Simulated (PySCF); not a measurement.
SiPNH$_{6}$: geometry relaxation

System: SiPNH$_{6}$, SMILES N[SiH2]P.
Method: PBE0-D3(BJ)/def2-SVP geometry optimisation, gas phase (PySCF 2.14.0).

It belongs to a series of runs on one base structure; here: H on Si replaced by PH2.

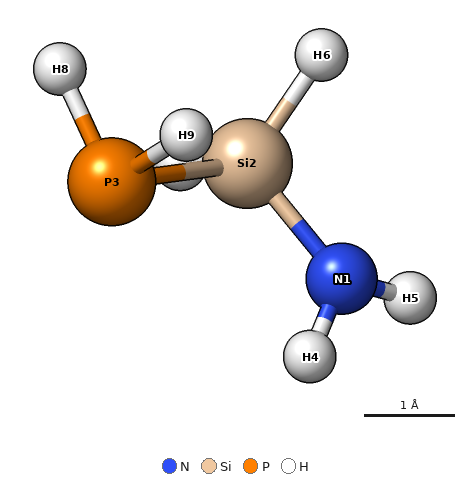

The structure as given in the input (ball-and-stick view, seen at a tilt; atoms are numbered from 1 in the order of the input). Bond lengths as drawn: H–N 1.02 Å, H–P 1.40 to 1.41 Å, H–Si 1.47 Å, N–Si 1.69 Å and P–Si 2.23 Å.

**The input**
```
{"job": {"xc": "PBE0", "basis": "def2-SVP", "d3": "d3bj", "grid": 1, "shake": 0.01, "kind": "geom"}, "charge": 0, "multiplicity": 1}
N     -1.348640     0.699350    -0.074030
Si    -0.233440    -0.466350     0.414150
P      1.531660    -0.063080    -0.894300
H     -1.360810     1.017790    -1.046060
H     -2.299740     0.712620     0.300380
H     -0.017270    -0.235450     1.846380
H     -0.590170    -1.871890     0.201030
H      2.414030    -0.879380    -0.175100
H      1.962190     1.069240    -0.178940
```

The first line tells a small driver script what to run in PySCF; the rest is the geometry in Å.

Launch command:
```bash
OMP_NUM_THREADS=1 python <driver script> task.json out
```

**Log**
```
step   0  E = -688.66590792  max force = 0.028505
step   1  E = -688.66998509  max force = 0.006251
step   2  E = -688.67018903  max force = 0.000609
step   3  E = -688.67025185  max force = 0.001443
step   4  E = -688.67033665  max force = 0.002251
step   5  E = -688.67040696  max force = 0.001930
step   6  E = -688.67045115  max force = 0.000820
step   7  E = -688.67046439  max force = 0.000162
optimisation converged
```

**Trajectory as extended XYZ (Å, eV, eV/Å), 8 frames, from step=0 to step=7**
```
9
Properties=species:S:1:pos:R:3:forces:R:3 step=0 energy=-18739.55386
N    -1.3486    0.6994   -0.0740   -1.4658   1.0762  -0.8442
Si   -0.2334   -0.4663    0.4142    0.6628  -0.1033   0.2039
P     1.5317   -0.0631   -0.8943    0.0451   0.0427  -0.5786
H    -1.3608    1.0178   -1.0461    0.0013  -0.1785   0.3406
H    -2.2997    0.7126    0.3004    0.3513   0.0480  -0.0488
H    -0.0173   -0.2354    1.8464    0.1867  -0.1536   0.5910
H    -0.5902   -1.8719    0.2010   -0.1331  -0.6877  -0.0507
H     2.4140   -0.8794   -0.1751    0.3401  -0.5379   0.2109
H     1.9622    1.0692   -0.1789    0.0115   0.4942   0.1759
9
Properties=species:S:1:pos:R:3:forces:R:3 step=1 energy=-18739.66481
N    -1.4073    0.7335   -0.1101    0.2296  -0.1014   0.3214
Si   -0.2162   -0.4162    0.4068   -0.0266  -0.1364  -0.0008
P     1.5817   -0.0491   -0.9139    0.1399   0.0807   0.0895
H    -1.5354    0.8661   -1.1008   -0.0656   0.0366  -0.3155
H    -2.2949    0.7728    0.3739   -0.1178   0.0460   0.0594
H     0.0608   -0.2293    1.8649   -0.0647   0.0728  -0.0191
H    -0.5776   -1.8692    0.2359    0.0389   0.0456  -0.0208
H     2.4441   -0.9319   -0.1860   -0.1016   0.0050  -0.0450
H     2.0028    1.1059   -0.1783   -0.0321  -0.0491  -0.0693
9
Properties=species:S:1:pos:R:3:forces:R:3 step=2 energy=-18739.67035
N    -1.4033    0.7286   -0.1078    0.0142  -0.0191  -0.0154
Si   -0.2137   -0.4223    0.4039   -0.0119  -0.0241  -0.0021
P     1.5880   -0.0444   -0.9114    0.0137   0.0216   0.0198
H    -1.5370    0.8642   -1.1051   -0.0276  -0.0138   0.0313
H    -2.2909    0.7788    0.3816    0.0138   0.0303  -0.0061
H     0.0428   -0.2198    1.8625   -0.0248   0.0252   0.0050
H    -0.5643   -1.8744    0.2293    0.0300   0.0024  -0.0199
H     2.4303   -0.9374   -0.1805   -0.0098  -0.0163  -0.0079
H     2.0059    1.1093   -0.1800    0.0023  -0.0063  -0.0048
9
Properties=species:S:1:pos:R:3:forces:R:3 step=3 energy=-18739.67206
N    -1.4046    0.7255   -0.1106   -0.0239  -0.0085  -0.0742
Si   -0.2132   -0.4229    0.4007   -0.0009   0.0265   0.0104
P     1.5939   -0.0405   -0.9068   -0.0263   0.0049  -0.0026
H    -1.5477    0.8562   -1.1078   -0.0132  -0.0181   0.0502
H    -2.2883    0.7877    0.3849    0.0323   0.0180   0.0053
H     0.0284   -0.2101    1.8604   -0.0102  -0.0023   0.0052
H    -0.5495   -1.8768    0.2221    0.0138  -0.0107  -0.0134
H     2.4249   -0.9450   -0.1788    0.0125  -0.0132   0.0033
H     2.0142    1.1084   -0.1716    0.0158   0.0034   0.0158
9
Properties=species:S:1:pos:R:3:forces:R:3 step=4 energy=-18739.67437
N    -1.4103    0.7195   -0.1222   -0.0520   0.0004  -0.1157
Si   -0.2132   -0.4193    0.3948    0.0125   0.0664   0.0191
P     1.6050   -0.0301   -0.8949   -0.0481  -0.0039  -0.0177
H    -1.5753    0.8322   -1.1183    0.0071  -0.0181   0.0485
H    -2.2820    0.8079    0.3902    0.0411   0.0014   0.0238
H     0.0018   -0.1933    1.8569    0.0037  -0.0296   0.0032
H    -0.5232   -1.8776    0.2089   -0.0104  -0.0169   0.0004
H     2.4175   -0.9602   -0.1786    0.0250  -0.0047   0.0094
H     2.0376    1.1033   -0.1444    0.0212   0.0050   0.0289
9
Properties=species:S:1:pos:R:3:forces:R:3 step=5 energy=-18739.67628
N    -1.4174    0.7128   -0.1404   -0.0525   0.0054  -0.0993
Si   -0.2138   -0.4121    0.3887    0.0188   0.0604   0.0158
P     1.6173   -0.0161   -0.8796   -0.0375  -0.0039  -0.0183
H    -1.6082    0.7991   -1.1339    0.0159  -0.0112   0.0252
H    -2.2718    0.8324    0.3936    0.0332  -0.0071   0.0291
H    -0.0259   -0.1778    1.8531    0.0103  -0.0341   0.0021
H    -0.5010   -1.8745    0.1973   -0.0245  -0.0129   0.0106
H     2.4118   -0.9757   -0.1815    0.0225   0.0016   0.0082
H     2.0669    1.0942   -0.1047    0.0138   0.0018   0.0265
9
Properties=species:S:1:pos:R:3:forces:R:3 step=6 energy=-18739.67749
N    -1.4223    0.7086   -0.1587   -0.0248   0.0067  -0.0422
Si   -0.2148   -0.4049    0.3839    0.0115   0.0204   0.0040
P     1.6269   -0.0048   -0.8663   -0.0093  -0.0001  -0.0083
H    -1.6324    0.7710   -1.1492    0.0102  -0.0031   0.0010
H    -2.2606    0.8534    0.3935    0.0136  -0.0048   0.0175
H    -0.0444   -0.1693    1.8501    0.0076  -0.0174   0.0006
H    -0.4940   -1.8696    0.1920   -0.0196  -0.0033   0.0111
H     2.4109   -0.9859   -0.1855    0.0095   0.0032   0.0036
H     2.0887    1.0839   -0.0673    0.0012  -0.0015   0.0127
9
Properties=species:S:1:pos:R:3:forces:R:3 step=7 energy=-18739.67785
N    -1.4222    0.7090   -0.1673    0.0018   0.0055  -0.0017
Si   -0.2157   -0.4027    0.3818    0.0013  -0.0083  -0.0029
P     1.6305   -0.0027   -0.8613    0.0055   0.0015  -0.0005
H    -1.6374    0.7630   -1.1569    0.0010   0.0002  -0.0066
H    -2.2544    0.8624    0.3913   -0.0003   0.0009   0.0037
H    -0.0480   -0.1689    1.8485    0.0013  -0.0013  -0.0001
H    -0.5010   -1.8671    0.1932   -0.0063   0.0020   0.0047
H     2.4133   -0.9888   -0.1855   -0.0002   0.0011   0.0009
H     2.0928    1.0783   -0.0514   -0.0040  -0.0015   0.0025
```

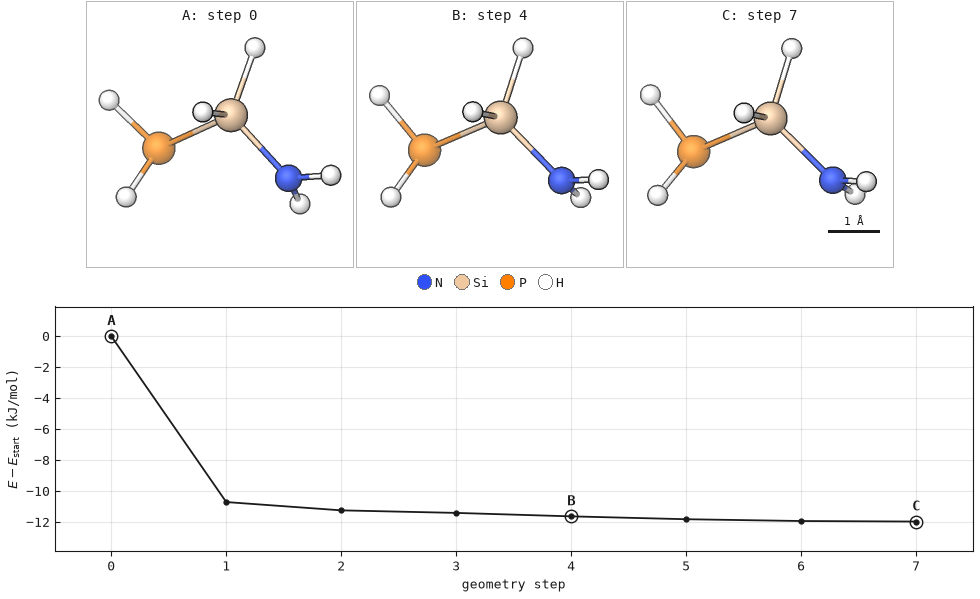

Frames of the relaxation (ball-and-stick view, seen at a tilt) above the curves, on which the letters mark them (steps are counted from 0).

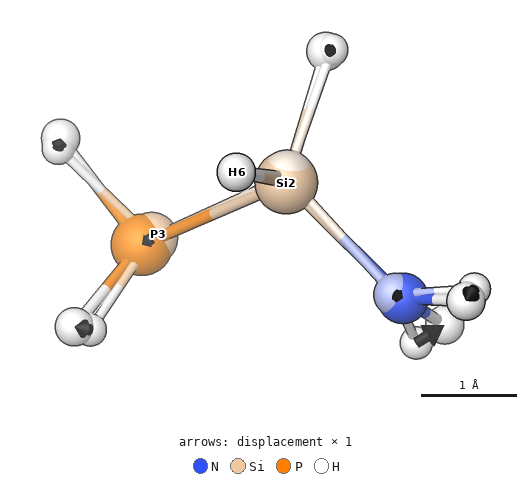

Start (faint) and end (solid) with the displacements as black arrows, at true length (ball-and-stick view, seen at a tilt). The two geometries are laid on each other by the best rigid fit. Over 7 geometry steps the energy falls by 12.0 kJ/mol. The largest force component goes from 1.5 to 0.0083 eV/Å. H4 moves most after the best rigid fit: 0.36 Å. By element the largest moves are H 0.36 Å, P 0.12 Å, N 0.10 Å, Si 0.07 Å. Among the contacts that change: N1–Si2 1.685 → 1.730 Å, Si2–H7 1.466 → 1.504 Å, P3–H8 1.401 → 1.429 Å, Si2–H6 1.467 → 1.495 Å. Among the angles that change: H8–P3–H9 90.9° → 94.4°, N1–Si2–P3 103.2° → 106.3°. (Atoms are counted from 1 in the order of the input.)

**Key numbers**

| quantity | value |
| --- | --- |
| outcome | converged |
| total energy | −688.670464 hartree |
| dipole moment | 1.42 D |
| point group | C1 |
| hardware | 1 CPU thread, shared host |
| wall time | 15 s |
| peak memory | 0.34 GiB |

Hardware: one thread of Arm Neoverse V1. The machine was shared with other jobs.
